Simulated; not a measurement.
# States layer by layer in 12 layers of BP(110)

The density of states of 12 layers of BP(110), projected onto the atoms of each layer (PBE, 8 × 6 k-points in the plane). Symbols along the top name the layers, the dashed line is the valence edge. The brightest or darkest 1 % of values share one colour.

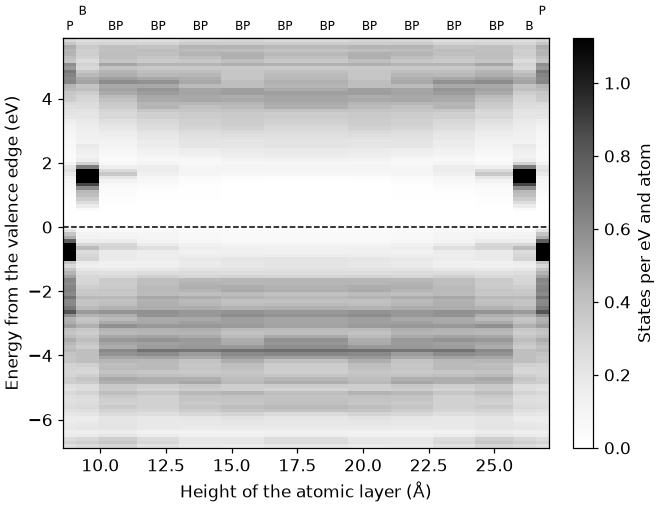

On this mesh of k-points the gap is 0.37 eV, and no layer has states in it. In the top 1 eV of the valence band the P layers at 8.8 and 26.8 Å have the most states per atom (0.99 per eV), in the lowest 1 eV of the conduction band the B layers at 9.3 and 26.3 Å (0.31). Only some of the empty bands were computed, so the map stops below the last of them and may lack states near its top.

Cost of the run (SCF and DOS, PBE, BP, 24 atoms, k-mesh 8×6×1, cutoff 420 eV): 31 s of wall time on 4 threads of Arm Neoverse V2, shared host.
